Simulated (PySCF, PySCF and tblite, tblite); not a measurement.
# N,N,N',N'-tetramethylmethanediamine (C5H14N2): conformers and averaged spectra

Which conformers does N,N,N',N'-tetramethylmethanediamine (C5H14N2) (`CN(C)CN(C)C`) populate, and what do their averaged NMR parameters look like?

Computed with tblite 0.8.0 (tight binding) and PySCF 2.14.0 (DFT, with response routines of our own); each step states its level. Atoms count from 0 throughout.

## 1. The starting structure

21 atoms, charge 0, multiplicity 1; geometry from: MMFF94s geometry.

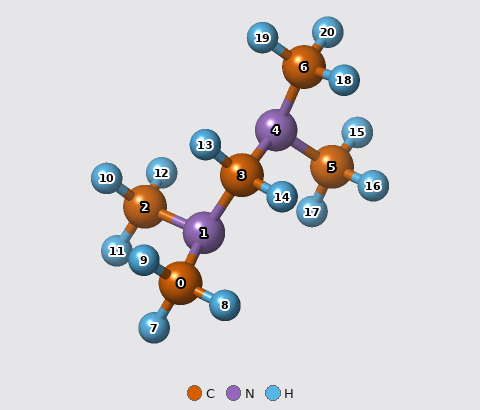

The starting geometry (carbon orange, nitrogen purple, hydrogen blue), atoms numbered.

## 2. GFN2-xTB relaxation, conformer 1

Job settings and geometry (Å):

```
{"job": {"xc": "GFN2-xTB", "basis": "xTB", "kind": "relax"}, "charge": 0, "multiplicity": 1}
C     -2.142900     1.109600     0.527600
N     -1.185100     0.040700     0.323600
C     -1.728900    -0.982400    -0.561100
C      0.074600     0.588500    -0.200500
N      1.125400    -0.442700    -0.197100
C      1.494900    -0.839200     1.152900
C      2.304100     0.061600    -0.919100
H     -3.074400     0.725200     0.961700
H     -1.764400     1.849500     1.241600
H     -2.398800     1.626500    -0.403600
H     -1.945200    -0.581900    -1.566700
H     -2.679800    -1.376700    -0.155500
H     -1.071800    -1.836900    -0.654800
H     -0.086400     0.964600    -1.210600
H      0.399600     1.442200     0.421200
H      2.284200    -1.599900     1.139400
H      1.867600     0.010600     1.752100
H      0.655600    -1.299300     1.686300
H      2.729400     0.951800    -0.432800
H      2.055900     0.311000    -1.945500
H      3.077400    -0.706000    -0.959300
```

The run is started by

```sh
$ OMP_NUM_THREADS=1 python ens_run.py task.json out
```

One launch serves the whole session.

The log of the run:

```text
step      E/eV     max force
  0    -644.27820    1.093
  1    -644.31454    0.383
  2    -644.33242    0.326
  3    -644.36498    0.508
  4    -644.37905    0.418
  5    -644.38540    0.151
  6    -644.38706    0.082
  7    -644.38821    0.103
  8    -644.38936    0.097
  9    -644.39044    0.090
 10    -644.39144    0.088
 11    -644.39257    0.114
 12    -644.39413    0.133
 13    -644.39625    0.125
 14    -644.39854    0.141
 15    -644.40039    0.091
 16    -644.40172    0.101
 17    -644.40279    0.086
 18    -644.40378    0.093
 19    -644.40480    0.083
 20    -644.40578    0.077
 21    -644.40667    0.073
 22    -644.40740    0.078
 23    -644.40793    0.061
 24    -644.40829    0.046
 25    -644.40863    0.049
 26    -644.40902    0.061
 27    -644.40949    0.072
 28    -644.40992    0.051
 29    -644.41025    0.036
 30    -644.41025    0.036
 31    -644.41039    0.032
 32    -644.41079    0.031
 33    -644.41090    0.028
 34    -644.41115    0.026
 35    -644.41127    0.026
 36    -644.41141    0.027
 37    -644.41152    0.023
 38    -644.41162    0.019
 39    -644.41172    0.022
 40    -644.41183    0.027
 41    -644.41196    0.029
 42    -644.41209    0.025
 43    -644.41221    0.027
 44    -644.41232    0.025
 45    -644.41243    0.023
 46    -644.41252    0.024
 47    -644.41260    0.023
 48    -644.41267    0.023
 49    -644.41275    0.024
 50    -644.41281    0.019
 51    -644.41286    0.014
 52    -644.41290    0.013
 53    -644.41293    0.013
 54    -644.41298    0.019
 55    -644.41304    0.023
 56    -644.41312    0.023
 57    -644.41320    0.023
 58    -644.41327    0.019
 59    -644.41332    0.015
 60    -644.41335    0.012
 61    -644.41337    0.008
 62    -644.41338    0.005
 63    -644.41338    0.006
 64    -644.41339    0.006
 65    -644.41339    0.007
 66    -644.41340    0.004
 67    -644.41340    0.004
 68    -644.41340    0.005
 69    -644.41341    0.006
 70    -644.41341    0.007
 71    -644.41342    0.008
 72    -644.41343    0.007
 73    -644.41344    0.005
 74    -644.41344    0.005
 75    -644.41344    0.003
```

Relaxing gained 0.135 eV and moved the atoms by 0.11 Å on average (rms).

GFN2-xTB relaxation, conformer 2:

Job settings and geometry (Å):

```
{"job": {"xc": "GFN2-xTB", "basis": "xTB", "kind": "relax"}, "charge": 0, "multiplicity": 1}
C     -1.979600    -0.860800    -0.030400
N     -1.332000     0.211600     0.707500
C     -1.545500     1.502100     0.095500
C      0.088700    -0.057700     0.952000
N      0.856400    -0.143800    -0.277200
C      1.454100    -1.464100    -0.459000
C      1.891700     0.894100    -0.339000
H     -1.624700    -0.934700    -1.057800
H     -1.840300    -1.828800     0.465700
H     -3.074000    -0.685100    -0.057200
H     -2.630000     1.728200     0.060900
H     -1.176700     1.554300    -0.931900
H     -1.092600     2.307300     0.687200
H      0.487400     0.707400     1.632000
H      0.168400    -0.982100     1.549300
H      1.978900    -1.524800    -1.405400
H      2.176000    -1.695800     0.343000
H      0.688000    -2.248400    -0.470300
H      2.628600     0.780800     0.473100
H      1.452400     1.891300    -0.251500
H      2.415800     0.866000    -1.290600
```

The log of the run:

```text
step      E/eV     max force
  0    -644.28131    0.843
  1    -644.32000    0.371
  2    -644.33466    0.313
  3    -644.35983    0.353
  4    -644.37021    0.252
  5    -644.37501    0.156
  6    -644.37683    0.086
  7    -644.37789    0.084
  8    -644.37841    0.071
  9    -644.37880    0.069
 10    -644.37920    0.075
 11    -644.37968    0.070
 12    -644.38019    0.055
 13    -644.38068    0.048
 14    -644.38106    0.039
 15    -644.38106    0.039
 16    -644.38119    0.022
 17    -644.38134    0.024
 18    -644.38138    0.020
 19    -644.38142    0.016
 20    -644.38145    0.013
 21    -644.38148    0.011
 22    -644.38151    0.012
 23    -644.38155    0.017
 24    -644.38162    0.025
 25    -644.38171    0.025
 26    -644.38181    0.027
 27    -644.38190    0.026
 28    -644.38199    0.023
 29    -644.38211    0.031
 30    -644.38223    0.030
 31    -644.38231    0.025
 32    -644.38235    0.019
 33    -644.38237    0.015
 34    -644.38239    0.011
 35    -644.38242    0.011
 36    -644.38245    0.014
 37    -644.38248    0.016
 38    -644.38252    0.015
 39    -644.38255    0.013
 40    -644.38257    0.010
 41    -644.38258    0.008
 42    -644.38259    0.006
 43    -644.38260    0.005
 44    -644.38260    0.005
 45    -644.38261    0.006
 46    -644.38261    0.005
 47    -644.38261    0.004
 48    -644.38262    0.005
 49    -644.38262    0.006
 50    -644.38263    0.006
 51    -644.38264    0.007
 52    -644.38265    0.007
 53    -644.38265    0.006
 54    -644.38266    0.004
```

Relaxing gained 0.101 eV and moved the atoms by 0.05 Å on average (rms).

## 3. Shieldings, conformer 1: KT2/pcSseg-1 in cyclohexane

Job settings and geometry (Å):

```
{"job": {"xc": "KT2", "basis": "pcSseg-1", "solvent": "cyclohexane", "kind": "nmr", "pop": true}, "charge": 0, "multiplicity": 1}
C     -2.147547     1.097881     0.538013
N     -1.157538     0.068456     0.312653
C     -1.665732    -0.979166    -0.549610
C      0.079767     0.616108    -0.202376
N      1.113685    -0.397460    -0.204871
C      1.428329    -0.828055     1.142358
C      2.295988     0.043336    -0.911028
H     -3.036551     0.641050     0.970307
H     -1.754784     1.829606     1.243160
H     -2.437962     1.621840    -0.387282
H     -2.002730    -0.592487    -1.524261
H     -2.504517    -1.469110    -0.057180
H     -0.870907    -1.702154    -0.714081
H     -0.037544     0.980881    -1.241077
H      0.357057     1.479019     0.433388
H      2.091324    -1.690744     1.093925
H      1.918008    -0.036628     1.731442
H      0.502142    -1.111388     1.635746
H      2.768957     0.923676    -0.445717
H      2.032167     0.292806    -1.938225
H      3.019465    -0.770523    -0.925756
```

The log of the run:

```text
coarse grid: 16240 points
cycle   1  E = -313.5376023196  dE =  4.736e-01  |g| = 5.075e-01  |ddm| = 3.809e+00
cycle   2  E = -313.4517477531  dE =  8.585e-02  |g| = 7.679e-01  |ddm| = 1.630e+00
cycle   3  E = -313.6109592781  dE = -1.592e-01  |g| = 1.251e-01  |ddm| = 1.093e+00
cycle   4  E = -313.6139896174  dE = -3.030e-03  |g| = 3.916e-02  |ddm| = 1.331e-01
cycle   5  E = -313.6143018320  dE = -3.122e-04  |g| = 5.063e-03  |ddm| = 3.230e-02
cycle   6  E = -313.6143070578  dE = -5.226e-06  |g| = 1.544e-03  |ddm| = 6.107e-03
final grid: 153232 points
cycle   7  E = -313.5940047817  dE = -2.503e-04  |g| = 1.649e-02  |ddm| = 5.064e-02
cycle   8  E = -313.5938903504  dE =  1.144e-04  |g| = 2.654e-02  |ddm| = 4.633e-02
cycle   9  E = -313.5940701307  dE = -1.798e-04  |g| = 3.343e-03  |ddm| = 3.262e-02
cycle  10  E = -313.5940724441  dE = -2.313e-06  |g| = 5.300e-04  |ddm| = 2.727e-03
cycle  11  E = -313.5940725159  dE = -7.177e-08  |g| = 6.898e-05  |ddm| = 5.341e-04
cycle  12  E = -313.5940725169  dE = -9.612e-10  |g| = 2.516e-05  |ddm| = 9.355e-05
converged SCF energy = -313.5940725169

GIAO shielding tensors (ppm)
atom      isotropic    diamagn.    paramagn.     s11        s22        s33       span
  0 C      140.373     247.555    -107.181    112.870    120.941    187.309     74.439
  1 N      210.695     323.644    -112.949    177.254    214.658    240.172     62.918
  2 C      142.391     249.977    -107.586    109.438    131.851    185.885     76.447
  3 C       99.281     251.586    -152.305     71.060     90.445    136.339     65.279
  4 N      210.661     323.642    -112.981    177.247    214.644    240.092     62.845
  5 C      142.374     249.977    -107.603    109.421    131.838    185.862     76.441
  6 C      140.371     247.556    -107.186    112.854    120.954    187.304     74.451
  7 H       29.042      29.550      -0.508     24.919     26.253     35.954     11.035
  8 H       29.053      30.767      -1.713     24.570     26.834     35.755     11.185
  9 H       29.771      29.792      -0.021     26.201     26.997     36.115      9.914
 10 H       30.406      31.159      -0.753     26.903     27.817     36.499      9.596
 11 H       29.424      30.818      -1.394     25.269     26.889     36.113     10.844
 12 H       28.170      32.754      -4.583     22.439     28.992     33.081     10.642
 13 H       29.006      34.447      -5.441     25.351     29.882     31.786      6.436
 14 H       29.009      34.451      -5.442     25.350     29.889     31.788      6.438
 15 H       29.424      30.820      -1.397     25.270     26.889     36.111     10.841
 16 H       30.406      31.162      -0.756     26.902     27.820     36.497      9.596
 17 H       28.169      32.756      -4.587     22.436     28.993     33.078     10.642
 18 H       29.770      29.792      -0.022     26.202     26.996     36.113      9.912
 19 H       29.051      30.762      -1.711     24.569     26.830     35.755     11.186
 20 H       29.041      29.550      -0.509     24.917     26.253     35.952     11.035
```

Wall time 25 s (1 thread of Intel Xeon Platinum 8488C, shared host); peak memory 0.88 GiB.

In short: HOMO -4.90 eV, LUMO 0.58 eV; dipole 0.67 D.

## 4. Single-point energy, conformer 1: B3LYP/def2-SVP in cyclohexane

Changed since step 3:

```diff
@@ -1,2 +1,2 @@
-{"job": {"xc": "KT2", "basis": "pcSseg-1", "solvent": "cyclohexane", "kind": "nmr", "pop": true}, "charge": 0, "multiplicity": 1}
+{"job": {"xc": "B3LYP", "basis": "def2-SVP", "solvent": "cyclohexane", "kind": "sp"}, "charge": 0, "multiplicity": 1}
 C     -2.147547     1.097881     0.538013
```

The log of the run:

```text
coarse grid: 16240 points
cycle   1  E = -308.1134935089  dE =  5.356e-01  |g| = 3.987e-01  |ddm| = 4.395e+00
cycle   2  E = -308.1007456831  dE =  1.275e-02  |g| = 4.726e-01  |ddm| = 1.206e+00
cycle   3  E = -308.1588356934  dE = -5.809e-02  |g| = 6.884e-02  |ddm| = 6.951e-01
cycle   4  E = -308.1596199081  dE = -7.842e-04  |g| = 3.020e-02  |ddm| = 8.459e-02
cycle   5  E = -308.1598095252  dE = -1.896e-04  |g| = 4.961e-03  |ddm| = 2.832e-02
cycle   6  E = -308.1598148403  dE = -5.315e-06  |g| = 7.596e-04  |ddm| = 5.903e-03
final grid: 153232 points
cycle   7  E = -308.2117288814  dE = -5.138e-05  |g| = 6.376e-03  |ddm| = 3.383e-02
cycle   8  E = -308.2117249647  dE =  3.917e-06  |g| = 7.449e-03  |ddm| = 1.609e-02
cycle   9  E = -308.2117398626  dE = -1.490e-05  |g| = 5.968e-04  |ddm| = 9.268e-03
cycle  10  E = -308.2117399313  dE = -6.873e-08  |g| = 1.792e-04  |ddm| = 7.343e-04
cycle  11  E = -308.2117399379  dE = -6.596e-09  |g| = 1.707e-05  |ddm| = 1.694e-04
cycle  12  E = -308.2117399380  dE = -6.401e-11  |g| = 4.813e-06  |ddm| = 2.665e-05
converged SCF energy = -308.2117399380
```

It took 11 s on 1 thread of Intel Xeon Platinum 8488C, shared host; peak memory 0.78 GiB.

In short: HOMO -5.78 eV, LUMO 1.49 eV; dipole 0.71 D.

(Part 1 of 2 ends here.)
